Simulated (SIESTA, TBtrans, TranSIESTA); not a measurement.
# Green-function transport: 11 atomic layers of ZnSe(001), Se-terminated, between Ag(100) leads (relaxed at zero bias, lead layers held), part 4 of 4

Aim: how much does the transmission of 11 atomic layers of ZnSe(001), Se-terminated, between Ag(100) leads (relaxed at zero bias, lead layers held) hang on the level of theory, and what does each level cost? The current runs along the third cell vector; the first and last atoms are layers of the leads.

SIESTA 5.4.2, TranSIESTA 5.4.2 and TBtrans 5.4.2; PBE, numerical atomic orbitals (DZP), PseudoDojo norm-conserving files converted to PSML; other levels are named step by step (the session's first sound run).

So far, transmission at the Fermi level: step 5 (transmission at zero bias) 0.00206; step 7 (case periodic cell) 0.00194; step 9 (case basis SZP, periodic cell) 3.1e-4; step 11 (LDA PseudoDojo norm-conserving, case functional LDA, periodic …) 0.00308.

**13. Transmission at zero bias**

This step: PBE, numerical atomic orbitals (DZP), PseudoDojo norm-conserving files converted to PSML; Hamiltonian of the periodic cell between leads' self-energies (TBtrans 5.4.2).

TBT.fdf reads:

```
TS.Voltage 0 eV
TBT.HS DEV.TSHS
%block TBT.k
  24 0 0 0.0
  0 24 0 0.0
  0 0 1 0.0
%endblock TBT.k
%block TBT.Contour.line
  from -0.62 eV to 0.62 eV
  delta 0.04 eV
  method mid-rule
%endblock TBT.Contour.line
TBT.T.Bulk true
TBT.DOS.Gf true
TBT.T.Eig 0
TBT.Elecs.Eta 0.0001 eV
%include DEV.fdf
```

Command:

```bash
OMP_NUM_THREADS=1 mpirun -n 4 tbtrans TBT.fdf > dense.tbt0.out
```

What it wrote:

```text
[set-up: chosen lines alone; mixer, timer, moment and ruler lines and repeats of a warning are left out throughout]
                           *  WELCOME TO TBtrans  *
reinit: Reading from file TBT.fdf
reinit: System Label: DEV
tbt: Number of transport k-points = 290
tbt: Electronic temperature (reference)             =  300.0000 K
tbt: No applied bias
tbt:           >> Electrodes <<
tbt: >> Left
tbt:   Chemical shift                               =    0.000000 eV
tbt:   Electronic temperature                       =  300.000000 K
[...]
tbt:   Electronic temperature                       =  300.000000 K
tbt:   Electrode self-energy imaginary Eta          =  0.1000E-03 eV
ts:              >> TBtrans contour <<
 Left principal cell is perfect!
 Right principal cell is perfect!
Region (21): [A]-device
  [ 9 -- 29 ]
  [ 1 -- 8 ]
  [ 9 -- 14 ]
  [ 30 -- 37 ]
  [ 23 -- 29 ]
Region (5): [TRI] device region
tbt: [memory] sum of electrode and sparse: 11.975 MB
tbt: Estimated file size of DEV.TBT.nc: 24.022 MB
[...]
Currents (ensure entire Fermi function window):
Left -> Right, V [V] / I [A]:  0.00000     V /  0.00000     A
Left -> Right, V [V] / P [W]:  0.00000     V /  0.00000     W
```

Wall time 13 min (4 MPI ranks of Arm Neoverse V2, shared host); peak memory 0.24 GiB.

One spin. Transmission against energy, zero at the Fermi level:

| energy (eV) | transmission |
| --- | --- |
| -0.600 | 0.00439 |
| -0.480 | 0.00235 |
| -0.320 | 0.00188 |
| -0.200 | 0.00177 |
| -0.080 | 0.00177 |
| 0.000 | 0.00183 |
| 0.080 | 0.00194 |
| 0.200 | 0.00223 |
| 0.320 | 0.00275 |
| 0.480 | 0.00409 |
| 0.600 | 0.00606 |

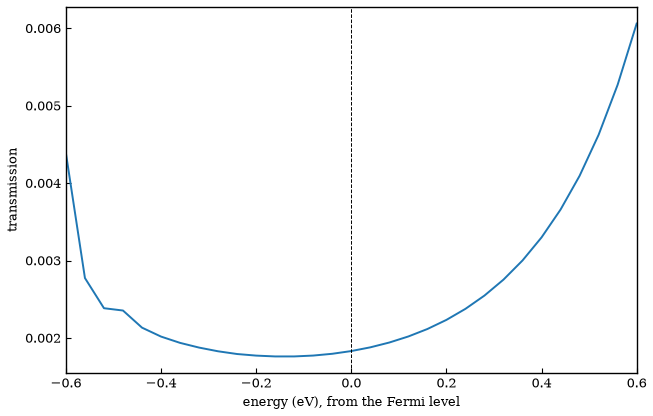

Transmission against energy.

The conductance is 0.00184 G0, 11 % under that of the case PBE, DZP. The thermopower is negative, since T(E) rises through the Fermi level. Per area that is a resistance of 1.21 Ω µm².

**14. Levels compared**

This step: transmission of one junction over levels of basis, functional and code, with cost (SIESTA post-processed).

The levels are set side by side. They share one geometry, unless a row names other leads, so they differ by the settings that each row names.

Times from shared hosts. Ladder, by row:

| level | program | T at E_F, sum over listed spins | conductance (G0) | r.m.s. of T(E) from the first row | core-minutes, all zero-bias steps |
| --- | --- | --- | --- | --- | --- |
| PBE, DZP | TBtrans | 0.002059 | 0.002072 | 0 | 53.96 |
| periodic cell | TBtrans | 0.001937 | 0.001947 | 5.56e-4 | 42.72 |
| basis SZP, periodic cell | TBtrans | 3.08e-4 | 3.09e-4 | 0.003043 | 16.11 |
| functional LDA, periodic cell | TBtrans | 0.003084 | 0.003103 | 0.001566 | 42.68 |
| periodic cell, transverse k mesh 24×24 | TBtrans | 0.001831 | 0.001841 | 6.78e-4 | 82.48 |

1e-10 stands for smaller values and for energies where a level's lead has no channel. Transmission against energy, zero at the Fermi level:

| energy (eV) | PBE, DZP | periodic cell | basis SZP, periodic cell | functional LDA, periodic cell | periodic cell, transverse k mesh … |
| --- | --- | --- | --- | --- | --- |
| -0.600 | 0.00293 | 0.00398 | 0.00107 | 0.00483 | 0.00439 |
| -0.400 | 0.00205 | 0.00219 | 5.6e-4 | 0.00343 | 0.00202 |
| -0.200 | 0.00188 | 0.00189 | 3.9e-4 | 0.00296 | 0.00177 |
| 0.000 | 0.00206 | 0.00194 | 3.1e-4 | 0.00308 | 0.00183 |
| 0.200 | 0.00267 | 0.00236 | 2.7e-4 | 0.00386 | 0.00223 |
| 0.400 | 0.00417 | 0.00348 | 2.6e-4 | 0.00585 | 0.00330 |
| 0.600 | 0.00769 | 0.00626 | 2.9e-4 | 0.0103 | 0.00606 |

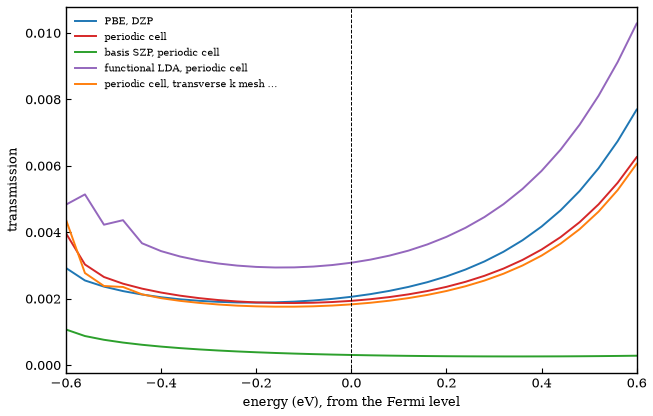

Transmission, plotted against energy.

**15. Outcome**

```
conductance, PBE, DZP                                                                : 0.00207 G₀
conductance, periodic cell                                                           : 0.00195 G₀
conductance, basis SZP, periodic cell                                                : 3.1e-4 G₀
conductance, functional LDA, periodic cell                                           : 0.00310 G₀
conductance, periodic cell, transverse k mesh 24×24                                  : 0.00184 G₀
largest force component left on a free atom in the relaxation shown, at its settings : 0.0736 eV/Å
```

**Reading.** The conductance is 0.00207 G0 by PBE, DZP and spans 3.1e-4 (basis SZP, periodic cell) to 0.00310 G0 (functional LDA, periodic cell) over the 5 levels of the ladder counted here; side tests aren't counted. So the choice decides the result. In the case PBE, DZP the junction passes 0.11 % of what the lead's channels allow, which is tunnelling. Among rungs that give a conductance the cost spans 16 to 82 core-minutes on shared hosts, where costs within about 30 % count as alike and the number of cycles enters too; among the ladder's rungs the cheapest within 10 % of the conductance by PBE, DZP is periodic cell or PBE, DZP, a match at the Fermi level that need not hold over the whole curve. T(E) is not on one transverse mesh throughout (12×12 and 24×24), so differences between cases hold the meshes' errors too. TranSIESTA warns that the electrodes have fewer than the 20 k-points along the current that it recommends. The first level has open boundaries; rungs on a periodic cell are best compared with each other, since against an open run the change of boundary enters too. The barrier is strained to the lead's lattice, with one termination and registry; semilocal functionals give it too small a gap. Of the session's 17 records, 4 are not shown: repeated electrode runs and relaxations, cycles of the same form as earlier ones, some side tests of settings, or summaries that rest on unsound runs.

[Logs are printed without paths, hosts, clocks, repeated set-up lines and the standing remarks that a program may print on its own settings, such as how far it seeks lower states.]

[Hosts, paths, dates, database ids (printed as entryN), source tags and the programs' standing remarks are cut or masked in the printed files.]

[The hand estimate by Mott's formula is printed only where it lies within 25 % of the full integral.]
